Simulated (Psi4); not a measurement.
# Single-point calculation of CH₂FNSi

- system: CH₂FNSi, SMILES FC1=N[SiH2]1
- method: M06-2X/cc-pVDZ, RKS (Psi4 1.11)

The geometry comes from this level: PBE0-D4/def2-TZVP.

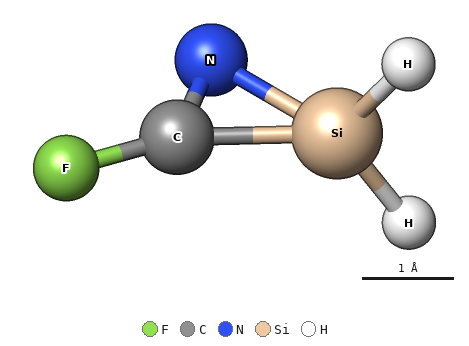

Fig. 1: The structure as given in the input (ball-and-stick view, seen at a tilt). Bond lengths as drawn: C–F 1.31 Å, C–N 1.26 Å, C–Si 1.77 Å, H–Si 1.48 Å and N–Si 1.80 Å.

**The input (job.dat)**
```
memory 1600 MB

molecule {
  0 1
  F      1.423100    -1.608300     0.851500
  C      0.513000    -0.815400     0.333600
  N     -0.624100    -1.110900    -0.124500
  Si    -0.284400     0.654600    -0.233900
  H      0.001700     1.243400    -1.557500
  H     -0.987300     1.572700     0.684600
  units angstrom
  symmetry c1
}

set basis cc-pVDZ
set puream true
set scf_type pk
set dft_radial_points 15
set dft_spherical_points 26

energy("m06-2x")
print_variables()
```

Run as:
```bash
psi4 -i job.dat -o job.out -n 1
```

**What the program printed**
```
Psi4 1.11 release

   => Loading Basis Set <=

    Name: CC-PVDZ
    Role: ORBITAL
    Keyword: BASIS

         ---------------------------------------------------------
                                   SCF
                              RKS Reference
                        1 Threads,   1525 MiB Core
         ---------------------------------------------------------

  ==> Geometry <==

    Molecular point group: c1
    Full point group: C1

    Geometry (in Angstrom), charge = 0, multiplicity = 1:

       Center              X                  Y                   Z               Mass
    ------------   -----------------  -----------------  -----------------  -----------------
         F            1.216372159353    -1.145008408328     0.704642703464    18.998403162730
         C            0.306272159353    -0.352108408328     0.186742703464    12.000000000000
         N           -0.830827840647    -0.647608408328    -0.271357296536    14.003074004430
         SI          -0.491127840647     1.117891591672    -0.380757296536    27.976926534650
         H           -0.205027840647     1.706691591672    -1.704357296536     1.007825032230
         H           -1.194027840647     2.035991591672     0.537742703464     1.007825032230

  Running in c1 symmetry.

  Rotational constants: A =      0.69687  B =      0.14223  C =      0.12345 [cm^-1]
  Rotational constants: A =  20891.73433  B =   4264.07339  C =   3701.07599 [MHz]
  Nuclear repulsion =  147.154559357075527

  Charge       = 0
  Multiplicity = 1
  Electrons    = 38
  Nalpha       = 19
  Nbeta        = 19

  ==> Algorithm <==

  SCF Algorithm Type is PK.
  DIIS enabled.
  MOM disabled.
  Fractional occupation disabled.
  Guess Type is SAD.
  Energy threshold   = 1.00e-06
  Density threshold  = 1.00e-06
  Integral threshold = 1.00e-12

  ==> Primary Basis <==

  Basis Set: CC-PVDZ
    Blend: CC-PVDZ
    Number of shells: 32
    Number of basis functions: 70
    Number of Cartesian functions: 74
    Spherical Harmonics?: true
    Max angular momentum: 2

  ==> DFT Potential <==

   => LibXC <=

    Version 7.1.2

   => Composite Functional: M06-2X <=

    Deriv               =              1
    GGA                 =           TRUE
    Meta                =           TRUE

    Exchange Hybrid     =           TRUE
    MP2 Hybrid          =          FALSE

   => Exchange Functionals <=

    1.0000   XC_HYB_MGGA_X_M06_2X

   => Exact (HF) Exchange <=

    0.5400               HF

   => Correlation Functionals <=

    1.0000   XC_MGGA_C_M06_2X

   => LibXC Density Thresholds  <==

    XC_MGGA_C_M06_2X:  1.00E-12
    XC_HYB_MGGA_X_M06_2X:  1.00E-15

   => Molecular Quadrature <=

    Radial Scheme          =       TREUTLER
    Pruning Scheme         =           NONE
    Nuclear Scheme         =       TREUTLER

    Blocking Scheme        =         OCTREE
    BS radius alpha        =              1
    Pruning alpha          =              1
    Radial Points          =             15
    Spherical Points       =             26
    Total Points           =           2284
    Total Blocks           =             34
    Max Points             =            155
    Max Functions          =             70
    Weights Tolerance      =       1.00E-15

  ==> Integral Setup <==

  Using in-core PK algorithm.
   Calculation information:
      Number of atoms:                   6
      Number of AO shells:              32
      Number of primitives:            126
      Number of atomic orbitals:        74
      Number of basis functions:        70

      Integral cutoff                 1.00e-12
      Number of threads:                 1

  Performing in-core PK
  Using 6177710 doubles for integral storage.
  We computed 135911 shell quartets total.
  Whereas there are 139656 unique shell quartets.

  ==> DiskJK: Disk-Based J/K Matrices <==

    J tasked:                  Yes
    K tasked:                  Yes
    wK tasked:                  No
    Memory [MiB]:             1133
    Schwarz Cutoff:          1E-12

  Cached 100.0% of DFT collocation blocks in 0.011 [GiB].

  Minimum eigenvalue in the overlap matrix is 5.7675034019E-03.
  Reciprocal condition number of the overlap matrix is 1.3254887628E-03.
    Using symmetric orthogonalization.

  ==> Pre-Iterations <==

  SCF Guess: Superposition of Atomic Densities via on-the-fly atomic UHF (no occupation information).

   -------------------------
    Irrep   Nso     Nmo
   -------------------------
     A         70      70
   -------------------------
    Total      70      70
   -------------------------

  ==> Iterations <==

                        Total Energy        Delta E     RMS |[F,P]|

   @RKS iter SAD:  -482.83669433350087   -4.82837e+02   0.00000e+00
   @RKS iter   1:  -483.04012160169890   -2.03427e-01   7.40877e-03 DIIS/ADIIS
   @RKS iter   2:  -482.91399760285185    1.26124e-01   1.04850e-02 DIIS/ADIIS
   @RKS iter   3:  -483.16918491433995   -2.55187e-01   1.01975e-03 DIIS/ADIIS
   @RKS iter   4:  -483.17114247142348   -1.95756e-03   4.72200e-04 DIIS/ADIIS
   @RKS iter   5:  -483.17168205207361   -5.39581e-04   1.07656e-04 DIIS/ADIIS
   @RKS iter   6:  -483.17171786141176   -3.58093e-05   3.53456e-05 DIIS
   @RKS iter   7:  -483.17172090573899   -3.04433e-06   1.52821e-05 DIIS
   @RKS iter   8:  -483.17172140556977   -4.99831e-07   4.14742e-06 DIIS
   @RKS iter   9:  -483.17172146067861   -5.51088e-08   5.39335e-07 DIIS
  Energy and wave function converged.

  ==> Post-Iterations <==

   Electrons on quadrature grid:
      Ntotal   =   37.9973278494 ; deviation = -2.672e-03

    Orbital Energies [Eh]
    ---------------------

    Doubly Occupied:

       1A    -67.057909     2A    -25.276923     3A    -14.740916
       4A    -10.659055     5A     -5.569400     6A     -3.908446
       7A     -3.906839     8A     -3.905044     9A     -1.396178
      10A     -1.052847    11A     -0.707787    12A     -0.644332
      13A     -0.589005    14A     -0.568542    15A     -0.518664
      16A     -0.463011    17A     -0.432168    18A     -0.383784
      19A     -0.314085

    Virtual:

      20A      0.007036    21A      0.038496    22A      0.079905
      23A      0.095844    24A      0.160106    25A      0.194988
      26A      0.287310    27A      0.294622    28A      0.325836
      29A      0.380588    30A      0.386291    31A      0.418568
      32A      0.421593    33A      0.500599    34A      0.522308
      35A      0.582801    36A      0.612392    37A      0.665239
      38A      0.701505    39A      0.814244    40A      0.867552
      41A      0.872874    42A      0.915824    43A      0.951107
      44A      1.000421    45A      1.191182    46A      1.201855
      47A      1.244750    48A      1.319443    49A      1.348442
      50A      1.371538    51A      1.463854    52A      1.475109
      53A      1.574105    54A      1.594788    55A      1.676565
      56A      1.830650    57A      1.923272    58A      1.961634
      59A      1.985271    60A      2.098019    61A      2.192045
      62A      2.309978    63A      2.334996    64A      2.595054
      65A      2.706830    66A      3.639291    67A      3.645072
      68A      3.898955    69A      3.959195    70A      4.214839

    Final Occupation by Irrep:
              A
    DOCC [    19 ]
    NA   [    19 ]
    NB   [    19 ]

  @RKS Final Energy:  -483.17172146067861

   => Energetics <=

    Nuclear Repulsion Energy =            147.1545593570755273
    One-Electron Energy =                -959.0484427516282722
    Two-Electron Energy =                 349.8693390344797649
    DFT Exchange-Correlation Energy =     -21.1471771006056350
    Empirical Dispersion Energy =           0.0000000000000000
    VV10 Nonlocal Energy =                  0.0000000000000000
    Total Energy =                       -483.1717214606786115

Computation Completed

Properties will be evaluated at   0.000000,   0.000000,   0.000000 [a0]

Properties computed using the SCF density matrix

 Multipole Moments:

 ------------------------------------------------------------------------------------
     Multipole            Electronic (a.u.)      Nuclear  (a.u.)        Total (a.u.)
 ------------------------------------------------------------------------------------

 L = 1.  Multiply by 2.5417464519 to convert [e a0] to [Debye]
 Dipole X            :          2.5597783           -2.4673359            0.0924423
 Dipole Y            :         -3.6070135            4.6150523            1.0080388
 Dipole Z            :          1.6586867           -1.7659061           -0.1072194
 Magnitude           :                                                    1.0179311

 ------------------------------------------------------------------------------------

	total time  =          3 seconds =       0.05 minutes

  Variable Map:
  ----------------------------------------------------------------------------
  "CURRENT ENERGY"              =>    -483.171721460679
  "CURRENT REFERENCE ENERGY"    =>    -483.171721460679
  "DD SOLVATION ENERGY"         =>       0.000000000000
  "DFT FUNCTIONAL TOTAL ENERGY" =>    -483.171721460679
  "DFT TOTAL ENERGY"            =>    -483.171721460679
  "DFT VV10 ENERGY"             =>       0.000000000000
  "DFT XC ENERGY"               =>     -21.147177100606
  "GRID ELECTRONS ALPHA"        =>      18.998663924696
  "GRID ELECTRONS BETA"         =>      18.998663924696
  "GRID ELECTRONS TOTAL"        =>      37.997327849393
  "NUCLEAR REPULSION ENERGY"    =>     147.154559357076
  "ONE-ELECTRON ENERGY"         =>    -959.048442751628
  "PCM POLARIZATION ENERGY"     =>       0.000000000000
  "PE ENERGY"                   =>       0.000000000000
  "SCF ITERATION ENERGY"        =>    -483.171721460679
  "SCF ITERATIONS"              =>       9.000000000000
  "SCF TOTAL ENERGY"            =>    -483.171721460679
  "TWO-ELECTRON ENERGY"         =>     349.869339034480
  "XC GRID RADIAL POINTS"       =>      15.000000000000
  "XC GRID SPHERICAL POINTS"    =>      26.000000000000
  "XC GRID TOTAL POINTS"        =>    2284.000000000000

  Array Variable Map:
  ----------------------------------------------------------------------------
  "CURRENT DIPOLE"              =>       0.092442349558 ... -0.107219392655 1 by 3
  "SCF DIPOLE"                  =>       0.092442349558 ... -0.107219392655 1 by 3
  "SCF TOTAL ENERGIES"          =>    -482.836694333501 ... -483.171721460679 1 by 10

    Psi4 run time: 0:00:03.79
```

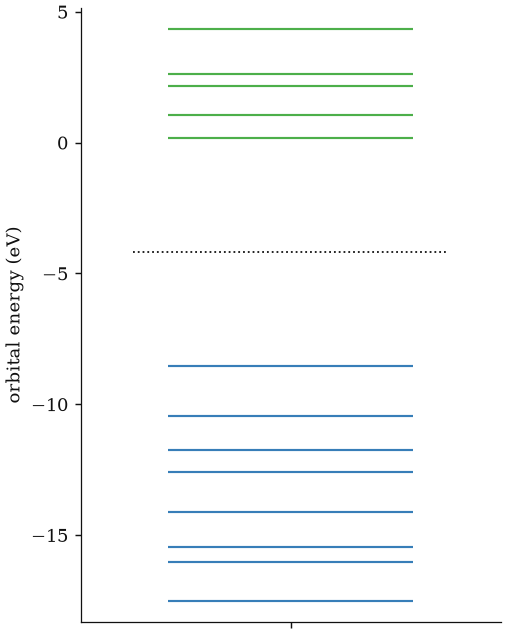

Fig. 2: Orbital energies near the frontier; the dotted line parts filled from empty levels, and levels within 0.02 eV of each other stand side by side. Highest filled −8.55 eV, lowest empty 0.19 eV, 8.74 eV apart.

**Results in brief**

```json
{"quantity": "outcome", "value": "converged"}
{"quantity": "total energy", "value": "−483.171721 hartree"}
{"quantity": "basis functions", "value": "70"}
{"quantity": "HOMO", "value": "−8.55 eV"}
{"quantity": "LUMO", "value": "0.19 eV"}
{"quantity": "dipole moment", "value": "2.59 D"}
{"quantity": "hardware", "value": "1 thread of Intel Xeon @ 2.60GHz (Ice Lake), 24 GiB of memory available, shared host"}
{"quantity": "wall time", "value": "5.1 s"}
{"quantity": "peak memory", "value": "0.34 GiB"}
```

These settings are looser than, or depart from, a standard set-up, so the numbers are not reference values for this system.
